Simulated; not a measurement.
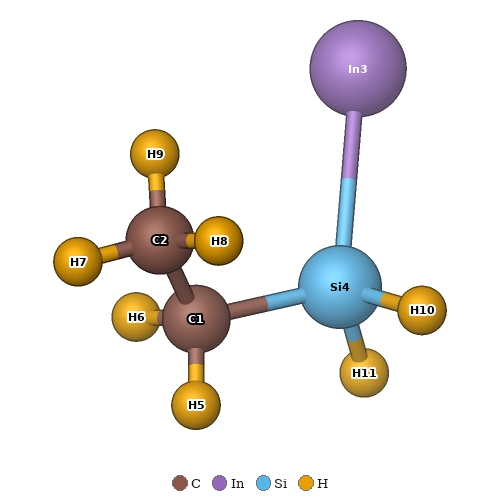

The system is C2H7InSi; the picture shows the reference structure. First axis: dihedral C2–C1–Si4–In3. Second axis: dihedral Si4–C1–C2–H7. Nothing is relaxed (all other coordinates rigid). The grid has 15 × 15 points. Points are written as (first, second). Energies: meV, counted from the relaxed molecule at the same level. Level of theory: RKS B3LYP-D4/def2-SVP.

Its coordinates:

```yaml
atoms:
  - { symbol: C, position_ang: [-0.4134, 0.5900, -0.2954] }
  - { symbol: C, position_ang: [-1.0164, 0.0529, 1.0082] }
  - { symbol: In, position_ang: [3.1223, -0.6694, 0.9829] }
  - { symbol: Si, position_ang: [1.0848, -0.4293, -0.9343] }
  - { symbol: H, position_ang: [-1.1835, 0.6174, -1.0864] }
  - { symbol: H, position_ang: [-0.0837, 1.6357, -0.1595] }
  - { symbol: H, position_ang: [-1.8868, 0.6445, 1.3391] }
  - { symbol: H, position_ang: [-1.3542, -0.9914, 0.8981] }
  - { symbol: H, position_ang: [-0.2837, 0.0686, 1.8349] }
  - { symbol: H, position_ang: [0.5452, -1.7797, -1.3402] }
  - { symbol: H, position_ang: [1.5350, 0.2036, -2.2268] }
```

Range: dihedral C2–C1–Si4–In3 from −180 to 156°; dihedral Si4–C1–C2–H7 from −269.0 to −89.0°.

Question: Predict the map.

Answer: The lowest grid point is at (−60°, −179.0°), 1.1 meV from the relaxed molecule at the same level. The energy also falls towards the edge at (60°, −89.0°) (56 meV above the lowest) and (−60°, −89.0°) (62 meV above the lowest), where a further well may lie outside the range. There are further wells near (60°, −179.0°) (1.4 meV above the lowest at that grid point); (−180°, −179.0°) (8 meV above the lowest at that grid point). The highest grid point, (132°, −243.3°), lies 232 meV above the lowest. On the interpolated surface the easiest way out of the lowest well to the well at (60°, −179.0°) passes a barrier of about 61 meV. Round the minimum the two coordinates are weakly coupled (coupling −0.14 in units of the two stiffnesses).

```csv
"dihedral Si4–C1–C2–H7 ↓, dihedral C2–C1–Si4–In3 →",−180,−156,−132,−108,−84,−60,−36,−12,12,36,60,84,108,132,156
−89.0,72,102,150,146,93,63,92,136,127,79,57,96,154,157,105
−101.9,115,146,198,193,136,103,135,187,180,126,98,137,198,204,150
−114.7,141,172,227,225,164,125,156,215,216,158,125,160,222,232,179
−127.6,139,169,226,227,165,122,147,207,218,163,125,155,216,228,177
−140.4,110,137,194,198,139,92,111,167,185,137,99,124,181,195,147
−153.3,66,91,146,152,97,51,65,114,131,93,59,82,134,146,101
−166.1,27,52,102,108,58,15,28,69,82,49,21,46,95,104,60
−179.0,9,35,82,85,38,1,16,53,57,24,3,32,81,86,41
−191.9,21,48,94,93,46,14,35,71,68,30,11,46,98,100,52
−204.7,56,86,133,129,78,48,76,117,108,63,43,81,138,140,89
−217.6,101,131,182,177,121,89,121,171,162,110,85,124,185,189,135
−230.4,134,166,220,216,156,119,151,208,206,149,118,155,217,226,171
−243.3,143,173,230,229,167,125,153,213,221,165,128,160,222,233,181
−256.1,122,150,207,210,150,104,125,183,199,149,110,137,195,209,160
−269.0,81,107,162,168,112,65,80,132,150,109,73,96,150,163,118
```

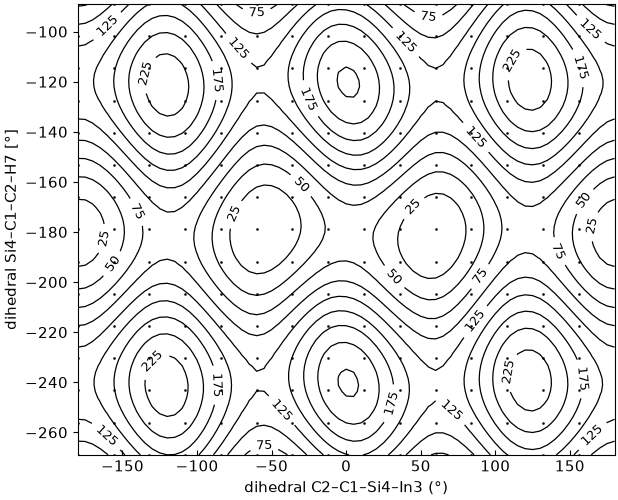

Drawn: contour lines labelled in meV, dots at the grid points. Between grid points the surface is interpolated.

Time for the 225 points that were run: 30 min on 1 thread of Intel(R) Xeon(R) Platinum 8259CL CPU @ 2.50GHz (Skylake/Cascade Lake), with other jobs on the host.
